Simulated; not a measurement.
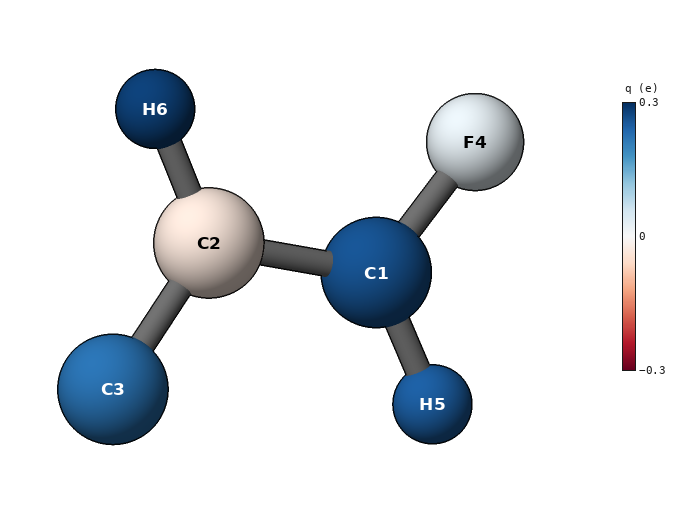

Atoms are coloured by their Mulliken charges. Charge +1, singlet. The geometry was computed by an optimisation with PBE0-D4/def2-TZVP. No frequency run is at hand to confirm it as a minimum. Method: RKS PBE0-D4/def2-TZVP.

Give the Mulliken charges atom by atom.

```tsv
atom	value (e)
C1	0.26
C2	−0.03
C3	0.22
F4	0.03
H5	0.25
H6	0.28
```

Mulliken values depend strongly on the basis set and can even reverse the polarity of a bond.

Cost: the PBE0-D4/def2-TZVP run behind this (6 atoms in its input) took 82 s (wall time) on 2 threads of Arm Neoverse V1. The host was shared, and the program was a development build.
